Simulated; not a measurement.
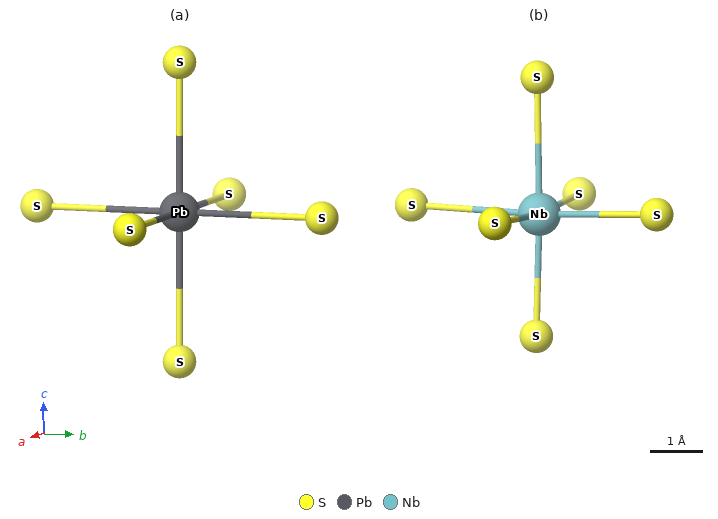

Left: perfect PbS. Right: the same region with one point defect, after relaxing the atoms in a supercell of 64 sites. A ball-and-stick model of the atoms within 3.3 Å of one point, seen slightly off an axis.

These are results of DFT, PBEsol, PAW, plane waves, not measurements. (plane-wave cutoff 420 eV; k-point mesh 1 × 1 × 1; mesh shifted by (0.25, 0.25, 0.25); no spin polarisation) Fermi-Dirac smearing of 0.01 eV. A uniform background neutralises the charged cell. The axes drawn are those of the host's conventional cell.

**What kind of defect was made?**

A lead atom is replaced by niobium.

The charge state of the cell is +1.

**How does the lattice respond?**

In the host the Pb atom has 6 S at 2.95 Å; the Nb atom ends with 6 S at 2.41 to 2.70 Å. Of the host's atoms, a sulfur atom moves furthest from its site, by 0.51 Å.

Limits of the set-up: the cell is charged, on a uniform background, and energies carry no finite-size correction.

Run time: the PBEsol relaxation behind this (64 atoms in its input) needed 12 s of wall time on one NVIDIA GB200 GPU, with 8 threads of Arm Neoverse V2. The machine was shared with other jobs. The program was a development build.
